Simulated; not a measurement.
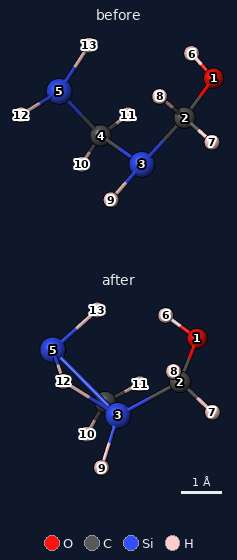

The structure of C$_{2}$H$_{8}$OSi$_{2}$ (coarse preliminary run) before (top) and after (bottom) a relaxation, at one scale.

The picture is a ball-and-stick view, seen from a free direction.

The start comes from a force field.

Theory: RKS PBE-D4/def2-SVP. Set-up: force threshold 0.03 eV/Å; at most 200 steps.

**What changed between the two?**

The energy falls by 1.814 eV in 12 accepted moves (13 points after the start). The largest force component goes from 5.8 to 0.016 eV/Å. The line search rejected the trial step at point 9 of the run, counted from 0. H12 moves most after the best rigid fit: 1.11 Å. Largest moves by element: H 1.11 Å, Si 0.79 Å, O 0.43 Å, C 0.22 Å. Some distances before and after: Si3–H12 3.313 → 1.679 Å, C4–Si5 1.707 → 1.989 Å, Si5–H12 1.494 → 1.759 Å, Si3–Si5 2.800 → 2.547 Å. New bonds form: Si3–H12 (3.31 → 1.68 Å). Among the angles between lasting bonds that change: C4–Si5–H12 116.0° → 85.7°, H12–Si5–H13 111.3° → 85.7°, Si3–C4–Si5 107.5° → 83.2°. Among other motions, groups turn about O1–C2 by about 20°.

Time and hardware: the run behind this (13 atoms in its input) took 21 s of wall time on 4 threads of Arm Neoverse V1. The command was `dft run in.yaml --threads 4 --pin off --events-out ev --progress --plain --max-ram 10444MiB`. The host was shared, and the program was a development build.
